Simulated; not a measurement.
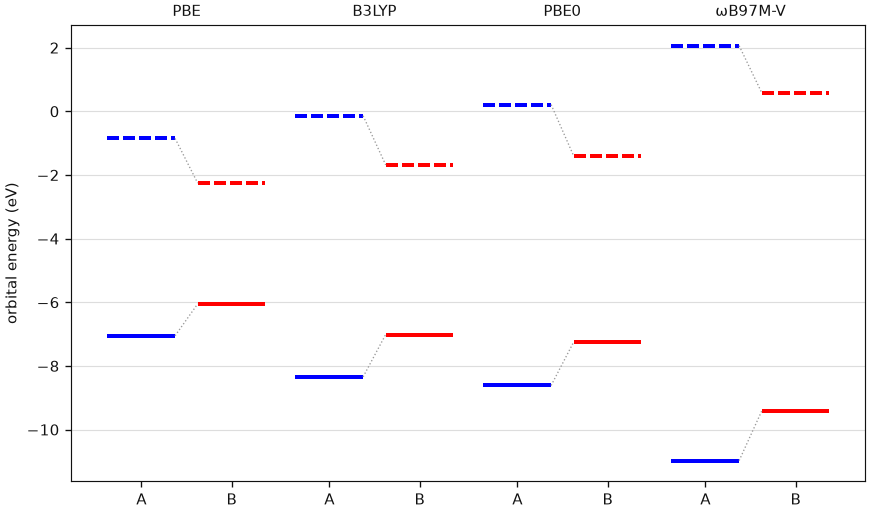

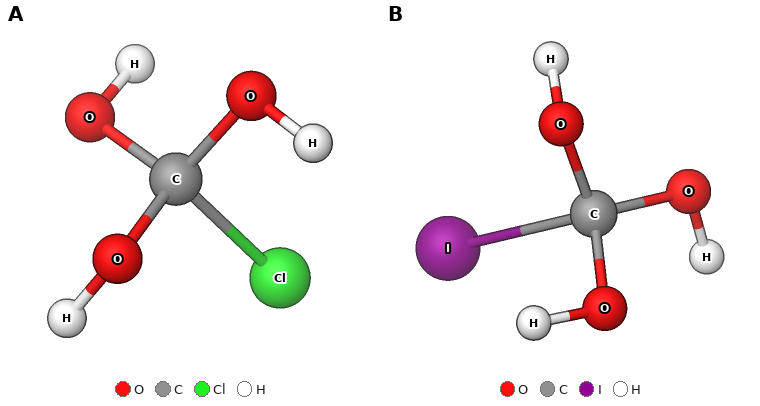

One change: A, CH₃ClO₃ (SMILES OC(O)(O)Cl), becomes B, CH₃IO₃ (SMILES OC(O)(O)I). Cl on C is replaced by I. HOMO (solid) and LUMO (dashed) computed in def2-TZVPP at PBE0-D4/def2-TZVP geometries, both minima by their frequencies, gas phase. Empty levels above zero depend strongly on the basis.

What does the change do to HOMO and LUMO?

Answer. PBE: the HOMO rises by 1.00 eV, the LUMO falls by 1.40 eV, and the separation goes from 6.20 to 3.80 eV. B3LYP: the HOMO rises by 1.33 eV, the LUMO falls by 1.54 eV, and the separation goes from 8.20 to 5.33 eV. PBE0: the HOMO rises by 1.37 eV, the LUMO falls by 1.61 eV, and the separation goes from 8.83 to 5.84 eV. ωB97M-V: the HOMO rises by 1.56 eV, the LUMO falls by 1.48 eV, and the separation goes from 13.04 to 10.00 eV.

Do the functionals agree on the effect?

Answer. They agree on the direction for both levels; the HOMO shift lies between 1.00 and 1.56 eV and the LUMO shift between −1.61 and −1.40 eV, while the separations themselves differ by up to 6.8 eV between functionals.

Caveats: core potentials past krypton; spin-orbit coupling is left out, and with I it can shift these values.
